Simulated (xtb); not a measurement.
# Run report: CH4BrClSi, polarizability calculation

- system: CH4BrClSi, SMILES C[SiH](Cl)Br
- method: PTB (xtb 6.7.1 later snapshot)

The geometry comes from this level: PBE0-D4/def2-TZVP.

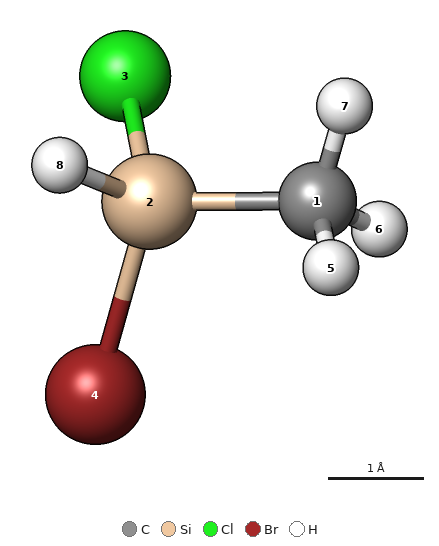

**Figure 1.** The input geometry (ball-and-stick view, seen at an oblique angle; atoms are numbered from 1 in the order of the input). Bond lengths as drawn: Br–Si 2.22 Å, Cl–Si 2.05 Å, C–H 1.09 Å, C–Si 1.85 Å and H–Si 1.48 Å.

### Input (start.xyz)
```
8
start
C     -0.26800000     0.98640000     0.12760000
Si     0.31010000    -0.73320000    -0.22670000
Cl     1.63910000    -1.32980000     1.21460000
Br    -1.41930000    -2.11950000    -0.23380000
H     -0.97500000     1.30970000    -0.63970000
H     -0.76280000     1.02910000     1.09970000
H      0.58310000     1.67170000     0.13640000
H      0.98480000    -0.87140000    -1.53400000
```

Hardware: 1 thread of Arm Neoverse V1, 24 GiB of memory available, shared host.

Launch command:
```bash
xtb start.xyz -c 0 --alpha --ptb -P 1 > start.out
```

### Log
```
* xtb version 6.7.1
   ID    Z sym.   atoms
    1    6 C      1
    2   14 Si     2
    3   17 Cl     3
    4   35 Br     4
    5    1 H      5-8

           -------------------------------------------------
          |                Calculation Setup                |
           -------------------------------------------------

          program call               : xtb start.xyz -c 0 --alpha --ptb -P 1
          coordinate file            : start.xyz
          omp threads                :                     1

           -------------------------------------------------
          |                      P T B                      |
           -------------------------------------------------

                              @@@ @

          ...................................................
          :                      SETUP                      :
          :.................................................:
          :  # atomic orbitals                  72          :
          :  # shells                           32          :
          :  # electrons                        26          :
          :  # open shells                       0          :
          :  max. iterations                     2          :
          :  Hamiltonian                       PTB          :
          :  PC potential                    false          :
          :  electronic temp.          300.0000000     K    :
          :  -> integral cutoff          0.2500000E+02      :
          :  verbosity level                     2          :
          ...................................................

          --- Calculation progress: ---
              1st iteration...
              2nd iteration...
          --- Two-step SCF done. ---

           -------------------------------------------------
          |                Property Printout                |
           -------------------------------------------------

    * Orbital Energies and Occupations

         #    Occupation            Energy/Eh            Energy/eV
      -------------------------------------------------------------
         1        2.0000           -0.9946936             -27.0670
         2        2.0000           -0.9509259             -25.8760
         3        2.0000           -0.8532298             -23.2176
         4        2.0000           -0.6986705             -19.0118
         5        2.0000           -0.5464111             -14.8686
         6        2.0000           -0.5394377             -14.6788
         7        2.0000           -0.4936721             -13.4335
         8        2.0000           -0.4848738             -13.1941
         9        2.0000           -0.4791792             -13.0391
        10        2.0000           -0.4387341             -11.9386
        11        2.0000           -0.4299107             -11.6985
        12        2.0000           -0.4119986             -11.2111
        13        2.0000           -0.3919796             -10.6663 (HOMO)
        14                          0.1102072               2.9989 (LUMO)
        15                          0.1219538               3.3185
        16                          0.1301233               3.5408
        17                          0.1410781               3.8389
        18                          0.1666127               4.5338
        19                          0.1894726               5.1558
        20                          0.2018041               5.4914
        21                          0.2377858               6.4705
        22                          0.2495599               6.7909
        23                          0.2589989               7.0477
        24                          0.2807791               7.6404
       ...                                ...                  ...
        72                        164.2668705            4469.9291
      -------------------------------------------------------------
                  HL-Gap            0.5021868 Eh           13.6652 eV
             Fermi-level            0.0000000 Eh            0.0000 eV

    * Atomic partial charges (q)     Shell populations (p)
    ------------------------------------------------------------------------------------
      #  sym   q                     1          2          3          4          5
    ------------------------------------------------------------------------------------
      1  C    -0.31809               0.56789    0.29462    2.24843    1.05882    0.14835
      2  Si    0.55274               0.64602    0.16063    1.61336    0.44451    0.58274
      3  Cl   -0.14747               1.31850    0.51544    4.08465    1.19214    0.03674
      4  Br   -0.12509               1.43718    0.41678    4.04732    1.16682    0.05698
      5  H     0.03970               0.66532    0.13686    0.15812
      6  H     0.03828               0.66488    0.13870    0.15814
      7  H     0.04002               0.66496    0.13699    0.15803
      8  H    -0.08009               0.77793    0.23852    0.06363
    ------------------------------------------------------------------------------------
      total:   0.00000

Wiberg/Mayer (AO) data.
largest (>0.10) Wiberg bond orders for each atom

 ---------------------------------------------------------------------------
     #   Z sym  total        # sym  WBO       # sym  WBO       # sym  WBO
 ---------------------------------------------------------------------------
     1   6      4.015 --     5      1.010     7      1.007     6      1.007
                             2      0.940
     2  14      3.661 --     1      0.940     4      0.932     8      0.912
                             3      0.883
     3  17      0.983 --     2      0.883
     4  35      1.072 --     2      0.932
     5   1      1.060 --     1      1.010
     6   1      1.061 --     1      1.007
     7   1      1.057 --     1      1.007
     8   1      1.041 --     2      0.912
 ---------------------------------------------------------------------------

Topologies differ in total number of bonds
Writing topology from bond orders to xtbtopo.mol

 --------------------------------------
    Molecular dipole moment (a.u.)
    X        Y        Z
 --------------------------------------
   -0.1282   0.6563  -0.1456
 --------------------------------------
    Total dipole moment (a.u. / Debye):
    0.6844   1.7396

 --------------------------------------
    Molecular quadrupole tensor: (a.u.)
         X         Y         Z
    X    0.5761
    Y    0.4970   -0.6426
    Z   -5.0750    1.6570    0.0666

 --------------------------------------
    Numerical polarizability tensor: (a.u.)
         X         Y         Z
    X   61.0461    4.0752    4.6157
    Y    4.0752   57.8444   -0.1050
    Z    4.6157   -0.1050   51.8631
 --------------------------------------
    Total isotropic dipole polarizability (a.u. / Å³):
   56.9179   8.4344

------------------------------------------------------------------------
------------------------------------------------------------------------
 total:
 *  cpu-time:     0 d,  0 h,  0 min,  0.025 sec
 * ratio c/w:     1.000 speedup
 SCF:
 *  cpu-time:     0 d,  0 h,  0 min,  0.023 sec
 * ratio c/w:     1.000 speedup
```

### Key numbers

```csv
quantity,value
outcome,converged
electrons treated,26
HOMO,−10.67 eV
LUMO,3.00 eV
dipole moment,1.74 D
peak memory,0.075 GiB
```
